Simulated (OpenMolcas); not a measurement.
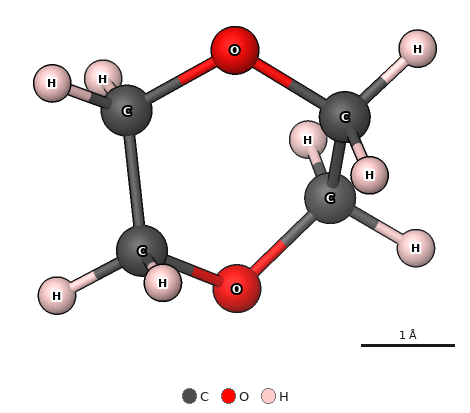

*The structure as given in the input (ball-and-stick view, seen at a tilt).*

## C4H8O2: excited-state calculation (part 1 of 3)

System: C4H8O2, multiplicity 3.
Method: CASPT2/ANO-L-VDZ (OpenMolcas 26.06).

The geometry is that of the parent species in another charge or spin state. The geometry comes from this level: GFN2-xTB.

**What the program printed**
```
--- Start Module: gateway ---

                                              &GATEWAY

                       available to each process: 1.9 GB of memory, 1 thread

++    Symmetry information:
      ---------------------

                    Character Table for C1

                             E
                    a        1  x, y, xy, Rz, z, xz, Ry, yz, Rx, I
--

++    Basis set information:
      ----------------------

      Basis set label: C.ANO-L...3S2P.

      Electronic valence basis set:
      ------------------
      Associated Effective Charge   6.000000 au
      Associated Actual Charge      6.000000 au
      Nuclear Model: Point charge

      Shell  nPrim  nBasis  Cartesian Spherical Contaminant
         s      14       3        X
         p       9       2        X

      Basis set label: O.ANO-L...3S2P.

      Electronic valence basis set:
      ------------------
      Associated Effective Charge   8.000000 au
      Associated Actual Charge      8.000000 au
      Nuclear Model: Point charge

      Shell  nPrim  nBasis  Cartesian Spherical Contaminant
         s      14       3        X
         p       9       2        X

      Basis set label: C.ANO-L...3S2P.

      Electronic valence basis set:
      ------------------
      Associated Effective Charge   6.000000 au
      Associated Actual Charge      6.000000 au
      Nuclear Model: Point charge

      Shell  nPrim  nBasis  Cartesian Spherical Contaminant
         s      14       3        X
         p       9       2        X

      Basis set label: O.ANO-L...3S2P.

      Electronic valence basis set:
      ------------------
      Associated Effective Charge   8.000000 au
      Associated Actual Charge      8.000000 au
      Nuclear Model: Point charge

      Shell  nPrim  nBasis  Cartesian Spherical Contaminant
         s      14       3        X
         p       9       2        X

      Basis set label: H.ANO-L...2S.

      Electronic valence basis set:
      ------------------
      Associated Effective Charge   1.000000 au
      Associated Actual Charge      1.000000 au
      Nuclear Model: Point charge

      Shell  nPrim  nBasis  Cartesian Spherical Contaminant
         s       8       2        X
--

++    Molecular structure info:
      -------------------------

                    ************************************************
                    **** Cartesian Coordinates / bohr, angstrom ****
                    ************************************************

     Center  Label                x              y              z                     x              y              z
        1      C1              -1.440066       0.812280       1.966506             -0.762050       0.429840       1.040630
        2      C2               1.424627       0.522528       2.082384              0.753880       0.276510       1.101950
        3      O3               2.285907      -1.444166       0.481294              1.209650      -0.764220       0.254690
        4      C4               0.688106      -1.870772      -1.621404              0.364130      -0.989970      -0.858010
        5      C5              -0.670985       0.538572      -2.428695             -0.355070       0.285000      -1.285210
        6      O6              -2.268560       1.467769      -0.492085             -1.200470       0.776710      -0.260400
        7      H7              -2.338498      -0.964214       2.567212             -1.237480      -0.510240       1.358510
        8      H8              -2.065792       2.326404       3.223911             -1.093170       1.231080       1.706020
        9      H9               2.321302       2.317182       1.537897              1.228380       1.226200       0.813820
       10      H10              2.026467       0.035924       3.996771              1.072360       0.019010       2.115000
       11      H11              1.892334      -2.569366      -3.146866              1.001380      -1.359650      -1.665250
       12      H12             -0.715431      -3.333836      -1.160330             -0.378590      -1.764190      -0.614020
       13      H13              0.733856       1.983362      -2.938146              0.388340       1.049550      -1.554800
       14      H14             -1.873286       0.178333      -4.068410             -0.991300       0.094370      -2.152910

                    ***************************************
                    *    InterNuclear Distances / bohr    *
                    ***************************************

               1 C1            2 C2            3 O3            4 C4            5 C5            6 O6
    1 C1       0.000000
    2 C2       2.881640        0.000000
    3 O3       4.602204        2.678279        0.000000
    4 C4       4.959937        4.470838        2.675126        0.000000
    5 C5       4.470368        4.974101        4.598098        2.881629        0.000000
    6 O6       2.675955        4.600108        5.492723        4.600336        2.676959        0.000000
    7 H7       2.079413        4.075116        5.095737        5.246588        5.477048        3.908801
    8 H8       2.065229        4.091464        6.377808        6.976913        6.090466        3.819292
    9 H9       4.073858        2.078768        3.907097        5.494313        5.277413        5.090104
   10 H10      4.091644        2.064915        3.823160        6.081989        6.986810        6.375520
   11 H11      6.977606        6.092915        3.818969        2.065244        4.092145        6.376469
   12 H12      5.243326        5.474174        3.908173        2.079198        4.075079        5.090596
   13 H13      5.491173        5.274175        5.084229        4.073114        2.078590        3.906860
   14 H14      6.083566        6.987629        6.374261        4.092359        2.064937        3.822171

               7 H7            8 H8            9 H9           10 H10          11 H11          12 H12
    7 H7       0.000000
    8 H8       3.366569        0.000000
    9 H9       5.791441        4.699927        0.000000
   10 H10      4.700727        4.752914        3.367065        0.000000
   11 H11      7.288837        8.956680        6.783021        7.605069        0.000000
   12 H12      4.705743        7.285832        6.959611        6.743068        3.366182        0.000000
   13 H13      6.959636        6.776920        4.760922        7.318226        4.702443        5.790826
   14 H14      6.749320        7.604552        7.321196        8.959659        4.751735        4.704561

              13 H13          14 H14
   13 H13      0.000000
   14 H14      3.366424        0.000000

                    *******************************************
                    *    InterNuclear Distances / angstrom    *
                    *******************************************

               1 C1            2 C2            3 O3            4 C4            5 C5            6 O6
    1 C1       0.000000
    2 C2       1.524898        0.000000
    3 O3       2.435381        1.417284        0.000000
    4 C4       2.624686        2.365866        1.415616        0.000000
    5 C5       2.365617        2.632181        2.433208        1.524892        0.000000
    6 O6       1.416054        2.434272        2.906624        2.434393        1.416586        0.000000
    7 H7       1.100378        2.156458        2.696548        2.776375        2.898329        2.068449
    8 H8       1.092872        2.165109        3.374990        3.692023        3.222936        2.021082
    9 H9       2.155793        1.100036        2.067547        2.907465        2.792687        2.693567
   10 H10      2.165205        1.092706        2.023129        3.218450        3.697260        3.373780
   11 H11      3.692390        3.224232        2.020911        1.092880        2.165470        3.374282
   12 H12      2.774649        2.896808        2.068116        1.100264        2.156439        2.693828
   13 H13      2.905804        2.790973        2.690458        2.155399        1.099943        2.067421
   14 H14      3.219285        3.697694        3.373114        2.165583        1.092718        2.022606

               7 H7            8 H8            9 H9           10 H10          11 H11          12 H12
    7 H7       0.000000
    8 H8       1.781512        0.000000
    9 H9       3.064698        2.487095        0.000000
   10 H10      2.487518        2.515134        1.781774        0.000000
   11 H11      3.857086        4.739671        3.589420        4.024429        0.000000
   12 H12      2.490172        3.855496        3.682867        3.568278        1.781307        0.000000
   13 H13      3.682881        3.586192        2.519372        3.872638        2.488426        3.064373
   14 H14      3.571586        4.024156        3.874210        4.741247        2.514510        2.489546

              13 H13          14 H14
   13 H13      0.000000
   14 H14      1.781435        0.000000

                    **************************************
                    *    Valence Bond Angles / degree    *
                    **************************************
                          Atom centers                 Phi
                      2 C2       1 C1       6 O6       111.68
                      2 C2       1 C1       7 H7       109.39
                      2 C2       1 C1       8 H8       110.51
                      6 O6       1 C1       7 H7       109.93
                      6 O6       1 C1       8 H8       106.62
                      7 H7       1 C1       8 H8       108.64
                      1 C1       2 C2       3 O3       111.68
                      1 C1       2 C2       9 H9       109.36
                      1 C1       2 C2      10 H10      110.53
                      3 O3       2 C2       9 H9       109.80
                      3 O3       2 C2      10 H10      106.71
                      9 H9       2 C2      10 H10      108.70
                      2 C2       3 O3       4 C4       113.26
                      3 O3       4 C4       5 C5       111.63
                      3 O3       4 C4      11 H11      106.63
                      3 O3       4 C4      12 H12      109.94
                      5 C5       4 C4      11 H11      110.54
                      5 C5       4 C4      12 H12      109.40
                     11 H11      4 C4      12 H12      108.63
                      4 C4       5 C5       6 O6       111.65
                      4 C4       5 C5      13 H13      109.33
                      4 C4       5 C5      14 H14      110.56
                      6 O6       5 C5      13 H13      109.84
                      6 O6       5 C5      14 H14      106.71
                     13 H13      5 C5      14 H14      108.67
                      1 C1       6 O6       5 C5       113.26

           ***************************************************************
           *              Valence Dihedral Angles / degree               *
           ***************************************************************
                    Atom centers                       Phi1     Phi2     Theta
           6 O6       1 C1       2 C2       9 H9        111.68   109.36    59.80
           6 O6       1 C1       2 C2      10 H10       111.68   110.53   179.43
           7 H7       1 C1       2 C2       9 H9        109.39   109.36  -178.27
           7 H7       1 C1       2 C2      10 H10       109.39   110.53   -58.64
           8 H8       1 C1       2 C2       9 H9        110.51   109.36   -58.71
           8 H8       1 C1       2 C2      10 H10       110.51   110.53    60.92
           2 C2       1 C1       6 O6       5 C5        111.68   113.26    29.25
           3 O3       2 C2       1 C1       6 O6        111.68   111.68   -61.93
           3 O3       2 C2       1 C1       7 H7        111.68   109.39    59.99
           3 O3       2 C2       1 C1       8 H8        111.68   110.51   179.56
           1 C1       2 C2       3 O3       4 C4        111.68   113.26    27.79
           4 C4       3 O3       2 C2       9 H9        113.26   109.80   -93.69
           4 C4       3 O3       2 C2      10 H10       113.26   106.71   148.68
           2 C2       3 O3       4 C4       5 C5        113.26   111.63    29.45
           2 C2       3 O3       4 C4      11 H11       113.26   106.63   150.27
           2 C2       3 O3       4 C4      12 H12       113.26   109.94   -92.15
           3 O3       4 C4       5 C5       6 O6        111.63   111.65   -62.16
           3 O3       4 C4       5 C5      13 H13       111.63   109.33    59.60
           3 O3       4 C4       5 C5      14 H14       111.63   110.56   179.20
          11 H11      4 C4       5 C5      13 H13       110.54   109.33   -58.92
          11 H11      4 C4       5 C5      14 H14       110.54   110.56    60.68
          12 H12      4 C4       5 C5      13 H13       109.40   109.33  -178.49
          12 H12      4 C4       5 C5      14 H14       109.40   110.56   -58.89
           6 O6       5 C5       4 C4      11 H11       111.65   110.54   179.33
           6 O6       5 C5       4 C4      12 H12       111.65   109.40    59.76
           5 C5       6 O6       1 C1       7 H7        113.26   109.93   -92.37
           5 C5       6 O6       1 C1       8 H8        113.26   106.62   150.05
           1 C1       6 O6       5 C5       4 C4        113.26   111.65    28.00
           1 C1       6 O6       5 C5      13 H13       113.26   109.84   -93.46
           1 C1       6 O6       5 C5      14 H14       113.26   106.71   148.91
--

            Nuclear Potential Energy            264.95933795 au

--- Stop Module: gateway /rc=_RC_ALL_IS_WELL_ ---

--- Start Module: seward ---

                                              &SEWARD

                       available to each process: 1.9 GB of memory, 1 thread

               SEWARD will generate:
                  Multipole Moment integrals up to order  2
                  Kinetic Energy integrals
                  Nuclear Attraction integrals (point charge)
                  One-Electron Hamiltonian integrals
                  Velocity integrals
                  Orbital angular momentum around (  0.0032   0.0043  -0.0020 )
                  Velocity quadrupole around (  0.0032   0.0043  -0.0020 )
                  RI decomposed two-electron repulsion integrals stored Cholesky style
                   - acCD auxiliary basis
                   - CD Threshold:   1.00E-04

                   Integrals are discarded if absolute value <: 1.00E-14
                   Integral cutoff threshold is set to       <: 1.00E-16

            Nuclear Potential Energy            264.95933795 au

      Basis set specifications :
      Symmetry species         a
      Basis functions           70

--- Stop Module: seward /rc=_RC_ALL_IS_WELL_ ---

--- Start Module: rasscf ---

                                              &RASSCF

                       available to each process: 1.9 GB of memory, 1 thread

      Header of the ONEINT file:
      --------------------------

      OrdInt status: non-squared
```

Time and hardware: the OpenMolcas run behind this (14 atoms in its input) took 6.9 s on one thread of Arm Neoverse V2. Command: `pymolcas step4.inp > step4.log`. The host was shared with other jobs, which can slow a run.
